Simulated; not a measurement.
# Run report: AlPH₅ClO₂, geometry relaxation (part 1 of 2)

System: AlPH₅ClO₂.
Method: RKS revPBE/def2-SVP.

The input holds or restrains some coordinates. It belongs to a series of runs on one base structure; here: pulled along the bonds that form and break, towards end B.

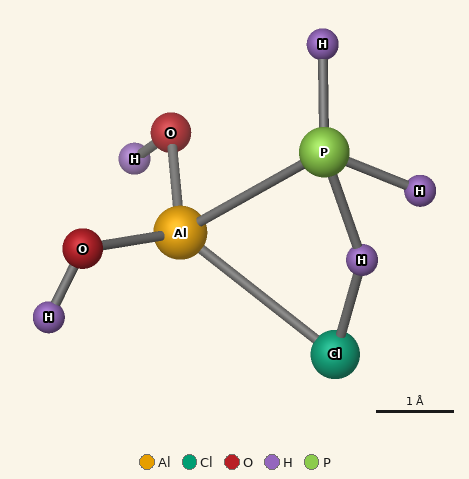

*The structure as given in the input (ball-and-stick view, seen at a tilt). Sticks mark near contacts.*

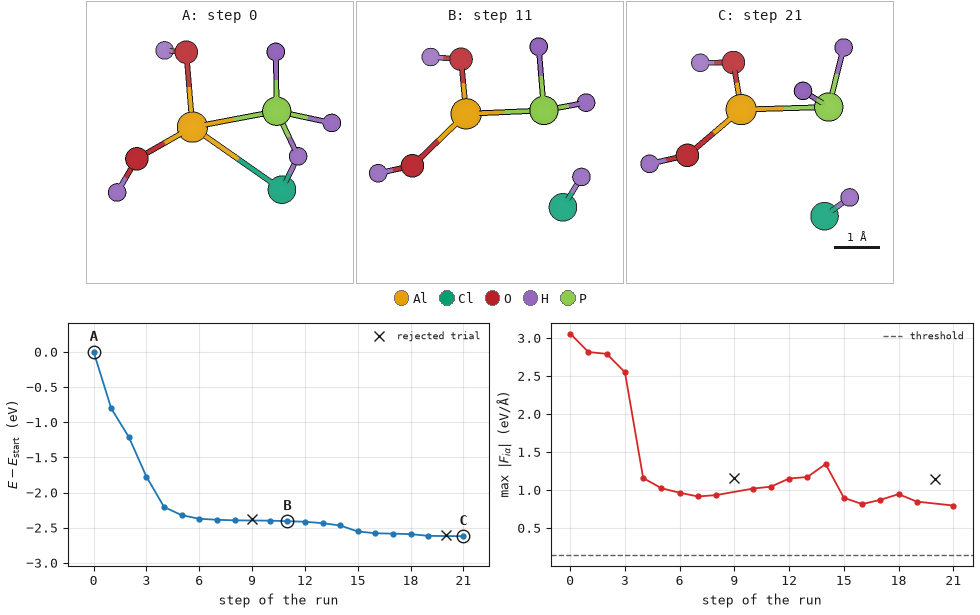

*Frames of the restrained relaxation (ball-and-stick view, seen at a tilt) above the curves, on which the letters mark them (the first geometry is step 0 here and step 1 in the log).*

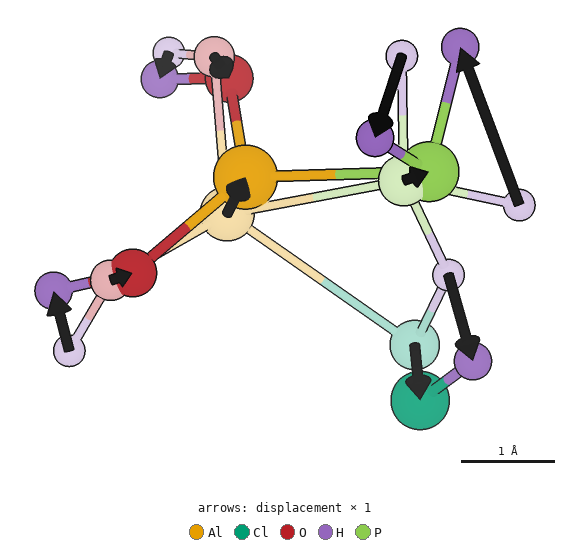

*Start (faint) and end (solid) with the displacements as black arrows, at true length (ball-and-stick view, seen at a tilt). The two geometries are laid on each other by the best rigid fit.*

The energy falls by 2.620 eV in 21 geometry steps. Largest force component: 3.1 eV/Å at the start, 0.8 eV/Å at the end. The line search rejected the trial steps at points 9, 20 (counted from 0) and went back. H8 moves most after the best rigid fit: 1.83 Å. By element the largest moves are H 1.83 Å, Cl 0.70 Å, Al 0.62 Å, O 0.48 Å, P 0.30 Å. Among the contacts that change: P7–H10 1.607 → 2.619 Å, Al1–Cl2 2.580 → 3.427 Å, Al1–P7 2.580 → 2.298 Å, Cl2–H10 1.544 → 1.341 Å. Bonds break: Al1–Cl2 (2.58 → 3.43 Å), P7–H10 (1.61 → 2.62 Å). Among the angles that change: O3–Al1–P7 96.8° → 117.8°, Al1–O5–H6 109.5° → 125.6°, Al1–O3–H4 109.5° → 124.7°. (Atoms are counted from 1 in the order of the input.)

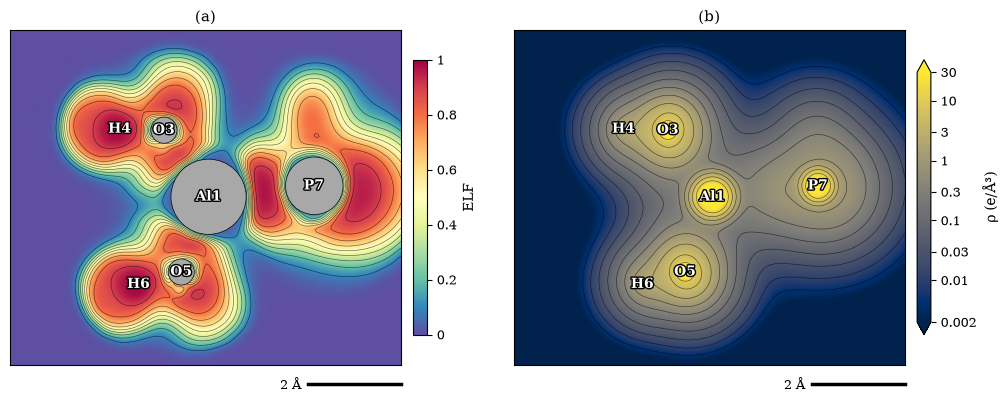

*(a) electron localisation function; (b) total electron density on the plane of atoms O3, Al1 and O5. Grey discs, where drawn, cover atomic cores.*

Atoms in the plane: Al, O, H and P. Al–O (1.72 Å): ρ at the midpoint is about 0.78 e/Å³; the ELF peaks at about 0.90 in the valence shell of O, 0.6 Å from its nucleus, and is about 0.35 at the midpoint.

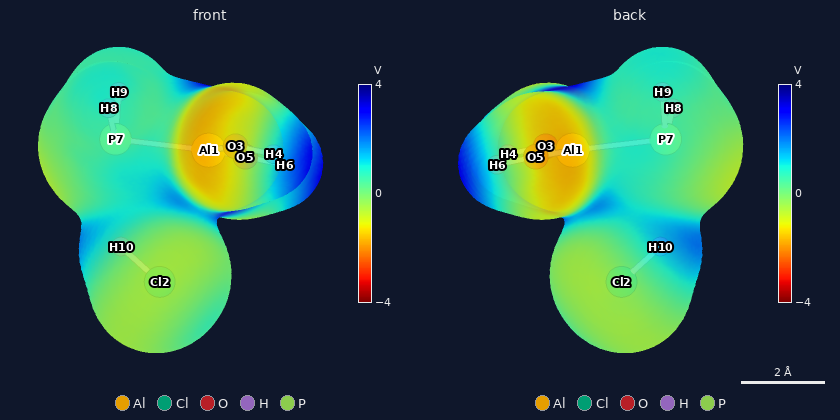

*The electrostatic potential painted on the density surface at 0.004 e/bohr³, seen face on and from behind; the colour scale runs from red (negative) to blue (positive).*

The input that produced these results follows, with the program's output.

### Input
```yaml
crystal:
  periodic: [false, false, false]
  atoms:
    - { symbol: Al, position_ang: [0.0, 0.0, 0.0] }
    - { symbol: Cl, position_ang: [0.0, 0.0, 2.58] }
    - { symbol: O, position_ang: [1.5415, 0.0, -0.89] }
    - { symbol: H, position_ang: [1.8414, -0.9519, -1.0449] }
    - { symbol: O, position_ang: [-1.5415, 0.0, -0.89] }
    - { symbol: H, position_ang: [-2.0512, -0.8467, -0.6815] }
    - { symbol: P, position_ang: [0.1156, 2.4456, 0.8135] }
    - { symbol: H, position_ang: [0.6761, 2.4854, 2.1176] }
    - { symbol: H, position_ang: [0.927, 3.2022, -0.0729] }
    - { symbol: H, position_ang: [0.069, 1.4592, 2.0809] }
basis:
  gaussian: { orbitals: def2-SVP }
hamiltonian:
  xc: revpbe
relax:
  f_tol: 0.15
  max_steps: 25
  restrain:
    - { distance: [0, 6], at: 2.28, k: 30.0 }
    - { distance: [9, 1], at: 1.37, k: 30.0 }
    - { distance: [0, 1], at: 3.43, k: 30.0 }
    - { distance: [9, 6], at: 2.62, k: 30.0 }
output:
  orbitals: {}
```

Run as:
```bash
dft run input.yaml --threads 2 --pin off --max-ram 3072MiB --backend cpu --events-out ev --progress --plain --runs-dir out
```

### Output
```
The last accepted step is kept in [file] (removed where the run ends without a failure and the disk answers)
Engine: dft, aarch64-unknown-linux-gnu
Functional definition: revPBE
  parameter kappa = 1.245
  parameter beta = 0.06672455060314922
  exchange = pbe_x(kappa = kappa, mu = beta*pi^2/3)
  correlation = pbe_c(beta = beta)
1171 factors; their error is unknown
mean field evaluation 1: about -32552.8676 eV, gradient 8.1e1 eV
mean field evaluation 2: about -32381.2374 eV, gradient 2.4e2 eV
mean field evaluation 4: about -32561.9509 eV, gradient 3.2e1 eV
mean field evaluation 8: about -32565.5833 eV, gradient 1.6e0 eV
mean field evaluation 16: about -32565.5449 eV, gradient 6.0e-4 eV
mean field -32565.54489164 eV, -1196.7617010485 hartree, gradient 5.6e-6 eV, S^2 0.000000; 0 other end points of the search recorded, 0 dependent functions left out
the calculation of the forces begins
reference -32565.54494124 eV, -1196.7617028714 hartree; 33, 33 occupied and 74, 74 virtual orbitals, 1171 factors
relax step   1: F+E_penalty+E_count = -32565.54489164 eV  Δ(F+E_penalty+E_count) = +0.000e0 eV  max|allowed force component| = 3.060e0 eV/Å  E_restraint = 28.04165352 eV  max|allowed force component, restraints' pulls added| = 2.949e1 eV/Å  Δτ_max = 0.0000 Å  (31 SCF iters, accepted)
  distance Al 0 - P 6 = 2.5799 Å
  distance H 9 - Cl 1 = 1.5437 Å
  distance Al 0 - Cl 1 = 2.5800 Å
  distance H 9 - P 6 = 1.6067 Å
these checks for a lower state are left out or cut short: starts, cluster_reference, orbital_swaps, neighbouring_geometries, increment
1171 factors; their error is unknown
mean field -32566.34842527 eV, -1196.7912303650 hartree, gradient 1.2e-5 eV, S^2 0.000000; 0 other end points of the search recorded, 0 dependent functions left out
[... from here on the field's lines of each further geometry are left out, up to the last ...]
relax step   2: F+E_penalty+E_count = -32566.34842527 eV  Δ(F+E_penalty+E_count) = -8.035e-1 eV  max|allowed force component| = 2.817e0 eV/Å  E_restraint = 12.67677071 eV  max|allowed force component, restraints' pulls added| = 1.811e1 eV/Å  Δτ_max = 0.1948 Å  (34 SCF iters, accepted)
relax step   3: F+E_penalty+E_count = -32566.75551572 eV  Δ(F+E_penalty+E_count) = -4.071e-1 eV  max|allowed force component| = 2.793e0 eV/Å  E_restraint = 3.82160340 eV  max|allowed force component, restraints' pulls added| = 9.377e0 eV/Å  Δτ_max = 0.1947 Å  (34 SCF iters, accepted)
relax step   4: F+E_penalty+E_count = -32567.31925101 eV  Δ(F+E_penalty+E_count) = -5.637e-1 eV  max|allowed force component| = 2.551e0 eV/Å  E_restraint = 0.24264448 eV  max|allowed force component, restraints' pulls added| = 2.093e0 eV/Å  Δτ_max = 0.1947 Å  (35 SCF iters, accepted)
relax step   5: F+E_penalty+E_count = -32567.74944823 eV  Δ(F+E_penalty+E_count) = -4.302e-1 eV  max|allowed force component| = 1.159e0 eV/Å  E_restraint = 0.03021149 eV  max|allowed force component, restraints' pulls added| = 1.206e0 eV/Å  Δτ_max = 0.1947 Å  (34 SCF iters, accepted)
relax step   6: F+E_penalty+E_count = -32567.86572924 eV  Δ(F+E_penalty+E_count) = -1.163e-1 eV  max|allowed force component| = 1.024e0 eV/Å  E_restraint = 0.02016377 eV  max|allowed force component, restraints' pulls added| = 7.139e-1 eV/Å  Δτ_max = 0.2000 Å  (33 SCF iters, accepted)
relax step   7: F+E_penalty+E_count = -32567.91659408 eV  Δ(F+E_penalty+E_count) = -5.086e-2 eV  max|allowed force component| = 9.651e-1 eV/Å  E_restraint = 0.01704175 eV  max|allowed force component, restraints' pulls added| = 2.293e-1 eV/Å  Δτ_max = 0.1998 Å  (33 SCF iters, accepted)
relax step   8: F+E_penalty+E_count = -32567.93069890 eV  Δ(F+E_penalty+E_count) = -1.410e-2 eV  max|allowed force component| = 9.159e-1 eV/Å  E_restraint = 0.02068093 eV  max|allowed force component, restraints' pulls added| = 1.582e-1 eV/Å  Δτ_max = 0.1641 Å  (29 SCF iters, accepted)
relax step   9: F+E_penalty+E_count = -32567.93883780 eV  Δ(F+E_penalty+E_count) = -8.139e-3 eV  max|allowed force component| = 9.337e-1 eV/Å  E_restraint = 0.02012924 eV  max|allowed force component, restraints' pulls added| = 8.595e-2 eV/Å  Δτ_max = 0.0805 Å  (28 SCF iters, accepted)
relax step  10: F+E_penalty+E_count = -32567.92451111 eV  Δ(F+E_penalty+E_count) = +1.433e-2 eV  max|allowed force component| = 1.155e0 eV/Å  E_restraint = 0.01458160 eV  max|allowed force component, restraints' pulls added| = 9.108e-1 eV/Å  Δτ_max = 0.1951 Å  (29 SCF iters, rejected (line search))
relax step  11: F+E_penalty+E_count = -32567.94335766 eV  Δ(F+E_penalty+E_count) = -4.520e-3 eV  max|allowed force component| = 1.019e0 eV/Å  E_restraint = 0.01882884 eV  max|allowed force component, restraints' pulls added| = 1.519e-1 eV/Å  Δτ_max = 0.0954 Å  (28 SCF iters, accepted)
relax step  12: F+E_penalty+E_count = -32567.95092317 eV  Δ(F+E_penalty+E_count) = -7.566e-3 eV  max|allowed force component| = 1.045e0 eV/Å  E_restraint = 0.01860328 eV  max|allowed force component, restraints' pulls added| = 2.541e-1 eV/Å  Δτ_max = 0.0999 Å  (28 SCF iters, accepted)
relax step  13: F+E_penalty+E_count = -32567.95880276 eV  Δ(F+E_penalty+E_count) = -7.880e-3 eV  max|allowed force component| = 1.152e0 eV/Å  E_restraint = 0.01660818 eV  max|allowed force component, restraints' pulls added| = 6.256e-1 eV/Å  Δτ_max = 0.1434 Å  (27 SCF iters, accepted)
relax step  14: F+E_penalty+E_count = -32567.97910144 eV  Δ(F+E_penalty+E_count) = -2.030e-2 eV  max|allowed force component| = 1.172e0 eV/Å  E_restraint = 0.01544944 eV  max|allowed force component, restraints' pulls added| = 9.548e-1 eV/Å  Δτ_max = 0.1953 Å  (27 SCF iters, accepted)
relax step  15: F+E_penalty+E_count = -32568.01190079 eV  Δ(F+E_penalty+E_count) = -3.280e-2 eV  max|allowed force component| = 1.343e0 eV/Å  E_restraint = 0.01295119 eV  max|allowed force component, restraints' pulls added| = 9.530e-1 eV/Å  Δτ_max = 0.1932 Å  (28 SCF iters, accepted)
relax step  16: F+E_penalty+E_count = -32568.09703596 eV  Δ(F+E_penalty+E_count) = -8.514e-2 eV  max|allowed force component| = 8.985e-1 eV/Å  E_restraint = 0.01471037 eV  max|allowed force component, restraints' pulls added| = 1.570e-1 eV/Å  Δτ_max = 0.1997 Å  (28 SCF iters, accepted)
relax step  17: F+E_penalty+E_count = -32568.12245306 eV  Δ(F+E_penalty+E_count) = -2.542e-2 eV  max|allowed force component| = 8.151e-1 eV/Å  E_restraint = 0.01680496 eV  max|allowed force component, restraints' pulls added| = 6.953e-2 eV/Å  Δτ_max = 0.1783 Å  (28 SCF iters, accepted)
relax step  18: F+E_penalty+E_count = -32568.12822599 eV  Δ(F+E_penalty+E_count) = -5.773e-3 eV  max|allowed force component| = 8.715e-1 eV/Å  E_restraint = 0.01421227 eV  max|allowed force component, restraints' pulls added| = 3.374e-1 eV/Å  Δτ_max = 0.1915 Å  (28 SCF iters, accepted)
relax step  19: F+E_penalty+E_count = -32568.13443643 eV  Δ(F+E_penalty+E_count) = -6.210e-3 eV  max|allowed force component| = 9.466e-1 eV/Å  E_restraint = 0.01299624 eV  max|allowed force component, restraints' pulls added| = 3.502e-1 eV/Å  Δτ_max = 0.1320 Å  (28 SCF iters, accepted)
relax step  20: F+E_penalty+E_count = -32568.15938951 eV  Δ(F+E_penalty+E_count) = -2.495e-2 eV  max|allowed force component| = 8.482e-1 eV/Å  E_restraint = 0.01624370 eV  max|allowed force component, restraints' pulls added| = 7.174e-2 eV/Å  Δτ_max = 0.1555 Å  (28 SCF iters, accepted)
relax step  21: F+E_penalty+E_count = -32568.14702767 eV  Δ(F+E_penalty+E_count) = +1.236e-2 eV  max|allowed force component| = 1.141e0 eV/Å  E_restraint = 0.00760000 eV  max|allowed force component, restraints' pulls added| = 7.664e-1 eV/Å  Δτ_max = 0.1950 Å  (28 SCF iters, rejected (line search))
the calculation of the forces begins
reference -32568.16498558 eV, -1196.8579877250 hartree; 33, 33 occupied and 74, 74 virtual orbitals, 1171 factors
relax step  22: F+E_penalty+E_count = -32568.16493563 eV  Δ(F+E_penalty+E_count) = -5.546e-3 eV  max|allowed force component| = 7.964e-1 eV/Å  E_restraint = 0.01723411 eV  max|allowed force component, restraints' pulls added| = 7.879e-2 eV/Å  Δτ_max = 0.0940 Å  (25 SCF iters, accepted)
  distance Al 0 - P 6 = 2.2979 Å
  distance H 9 - Cl 1 = 1.3413 Å
  distance Al 0 - Cl 1 = 3.4274 Å
  distance H 9 - P 6 = 2.6195 Å
1171 factors; their error is unknown
mean field -32568.16493563 eV, -1196.8579858893 hartree, gradient 8.9e-5 eV, S^2 0.000000; 1 other end points of the search recorded, 0 dependent functions left out
the calculation of the forces begins
reference -32568.16498558 eV, -1196.8579877250 hartree; 33, 33 occupied and 74, 74 virtual orbitals, 1171 factors
Total energy: -32568.16498558 eV, -1196.8579877250 hartree
Atom 0 at     0.166759     0.555378    -0.180425 Å, force    -0.014603    -0.485908    -0.215083 eV/Å
Atom 1 at    -0.341729    -0.346178     3.086909 Å, force    -0.014854     0.796430    -0.145289 eV/Å
Atom 2 at     1.605063    -0.357105    -0.462977 Å, force    -0.004023     0.026580     0.013071 eV/Å
Atom 3 at     1.627383    -1.248519    -0.843183 Å, force     0.005184    -0.017868     0.000578 eV/Å
Atom 4 at    -1.409084     0.182650    -0.772882 Å, force    -0.031278     0.006919    -0.004891 eV/Å
Atom 5 at    -1.669610    -0.648049    -1.199028 Å, force     0.000677     0.002376     0.002030 eV/Å
Atom 6 at     0.364001     2.545253     0.951719 Å, force     0.069428     0.498985     0.205053 eV/Å
Atom 7 at     1.747177     2.754010     0.606524 Å, force    -0.053922    -0.009987     0.012474 eV/Å
Atom 8 at    -0.164795     3.370082    -0.106928 Å, force     0.012199    -0.048380     0.062551 eV/Å
Atom 9 at    -0.347267     0.986278     2.932971 Å, force     0.031193    -0.769146     0.069505 eV/Å
Dipole moment:    -0.015028    -0.236383    -0.337272 e Å
```

### Trajectory as extended XYZ (Å, eV, eV/Å), 22 frames, from step=1 to step=22
```
10
Properties=species:S:1:pos:R:3:forces:R:3 step=1 energy=-32565.54489
Al    0.0000    0.0000    0.0000    0.5198   3.0597  -0.2655
Cl    0.0000    0.0000    2.5800   -0.3463  -0.6472  -0.1091
O     1.5415    0.0000   -0.8900   -0.2653  -2.4066   0.5246
H     1.8414   -0.9519   -1.0449   -0.1272   1.3267  -0.0911
O    -1.5415    0.0000   -0.8900   -0.0183  -2.1517   1.1988
H    -2.0512   -0.8467   -0.6815    0.3981   1.2747  -0.5094
P     0.1156    2.4456    0.8135   -2.6225   0.8991  -2.6706
H     0.6761    2.4854    2.1176    1.2905   0.6453   0.4931
H     0.9270    3.2022   -0.0729    0.8923   0.0049   0.4360
H     0.0690    1.4592    2.0809    0.2788  -2.0050   0.9932
10
Properties=species:S:1:pos:R:3:forces:R:3 step=2 energy=-32566.34843
Al    0.0053    0.0979   -0.1206    0.3859   2.8166   0.1905
Cl   -0.0036   -0.0066    2.7484   -0.2360   0.3037  -0.5248
O     1.5566   -0.0116   -0.8993    0.0727  -1.7913   0.1979
H     1.8412   -0.9499   -1.0460    0.1044   0.6705  -0.2214
O    -1.5549   -0.0102   -0.8967   -0.1520  -1.6019   0.7244
H    -2.0493   -0.8435   -0.6818    0.1242   0.7311  -0.4008
P     0.0937    2.4811    0.6754   -2.6471  -0.7314   1.0777
H     0.6744    2.4899    2.0892    0.2566   0.2681  -1.2620
H     0.9481    3.2145   -0.0845    1.8287   0.6973  -0.5691
H     0.0665    1.3322    2.2286    0.2626  -1.3628   0.7877
```

Run time: the revPBE/def2-SVP relaxation behind this (10 atoms in its input) took 51 s (wall time) on 2 threads of Arm Neoverse V2, with a peak memory of 0.15 GiB. The host was shared, and the program was a development build.
